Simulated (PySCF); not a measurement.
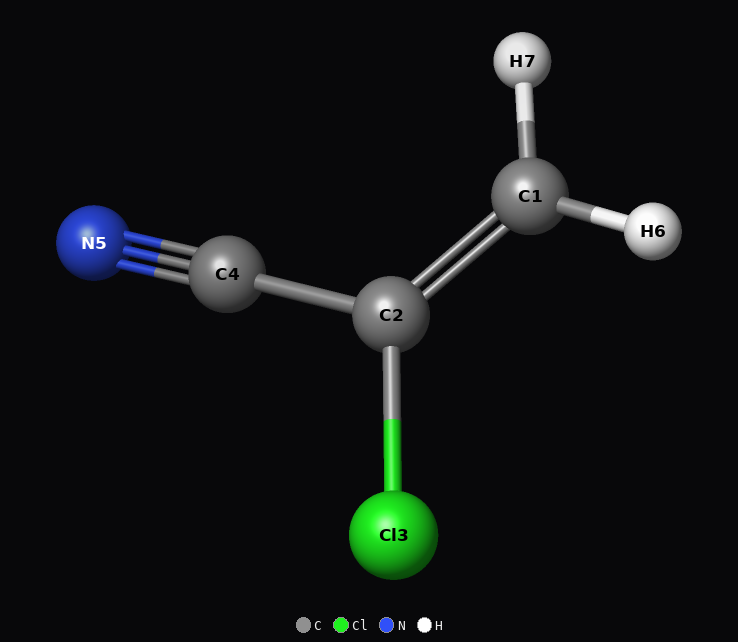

Computed geometry: GFN2-xTB optimisation. No frequency run is at hand to confirm it as a minimum. Properties computed with B3LYP/pcJ-1 indirect spin-spin coupling, non-relativistic, gas phase (PySCF 2.14.0). Isotopes: 13C, 1H, 15N.

Give the spin–spin coupling constants of these pairs, with the number of bonds between them: C1/H7, C1/C2, C2/H6, C1/N5.

| pair | bonds apart | J (Hz) |
| --- | --- | --- |
| C1, H7 | 1 | 175.0 |
| C1, C2 | 1 | 97.0 |
| C2, H6 | 2 | −6.6 |
| C1, N5 | 3 | −2.2 |

Time and hardware: the B3LYP/pcJ-1 indirect spin-spin coupling run behind this (7 atoms in its input) took 16 s of wall time on one thread (processor not recorded).
